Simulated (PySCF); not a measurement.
C4H14OSi2 (SMILES COCCC([SiH3])[SiH3])

The calculation's input:

```
{"job": {"kind": "nmr", "xc": "PBE0", "basis": "pcSseg-1"}, "charge": 0, "multiplicity": 1}
C      2.525032     1.536192    -0.132112
O      1.429768     0.732576    -0.474734
C      1.476034    -0.560269     0.080444
C      0.138996    -1.226541    -0.206470
C     -1.000033    -0.552176     0.552720
Si    -2.652763    -1.388099     0.122640
Si    -1.028795     1.342143     0.295668
H      2.372388     2.497518    -0.617863
H      3.463786     1.091642    -0.484452
H      2.589725     1.682864     0.953609
H      1.646191    -0.500065     1.167196
H      2.307021    -1.129392    -0.365949
H      0.208858    -2.285027     0.059815
H     -0.041044    -1.161259    -1.281493
H     -0.825290    -0.718611     1.622162
H     -3.721088    -0.885358     0.985933
H     -2.525441    -2.836823     0.334814
H     -2.989742    -1.155434    -1.282980
H     -2.363834     1.774715     0.753060
H     -0.918671     1.709999    -1.109758
H     -0.100019     2.048347     1.181981
```

Run with:

```sh
OMP_NUM_THREADS=1 python probes_run.py task.json out
```

Geometry: GFN2-xTB.

Computed with PBE0/pcSseg-1, SCF density, gas phase, non-relativistic in PySCF.

Predict the electron density and electron localisation function between the atoms.

Answer. C–C (1.52 Å): the density is about 1.7 e/Å³ at the midpoint; the ELF peaks at about 0.95 between the atoms (localised, covalent bonding).
C–Si (1.90 Å): the density is about 0.9 e/Å³ at the midpoint; the ELF peaks at about 0.95 between the atoms: a shared electron pair.
C–H (1.10 Å): ρ at the midpoint is about 2 e/Å³; the ELF climbs to about 1 towards the hydrogen, as it does in any bond to H; an ordinary covalent bond to hydrogen.
Si–H (1.46 Å): ρ is about 0.81 e/Å³ halfway; the ELF climbs to about 1 towards the hydrogen.

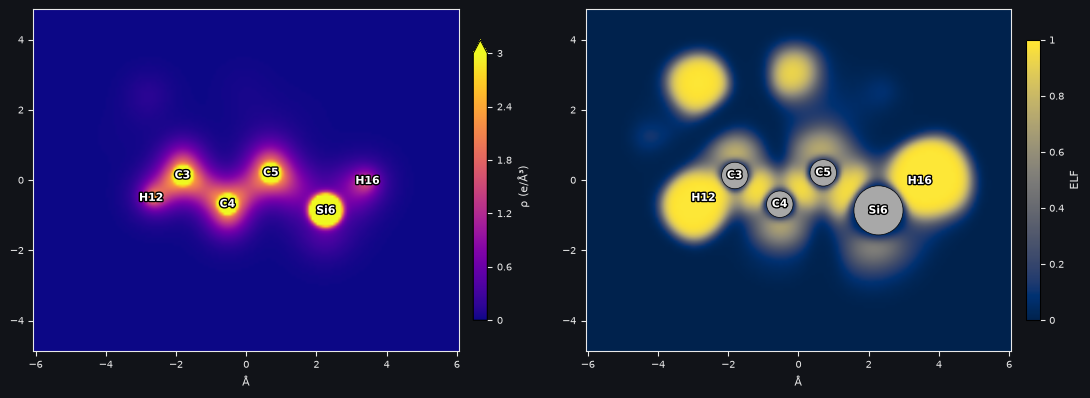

Computed electron density and electron localisation function on the plane of atoms C4, C5 and Si6, in this order. Grey discs cover the atomic cores in the ELF map. 

Run time: the PBE0/pcSseg-1 NMR shielding run behind this (21 atoms in its input) took 83 s (wall time) on one thread of Intel Xeon at 2.7 GHz, with a peak memory of 0.93 GiB. The host was shared, so the time is rough.
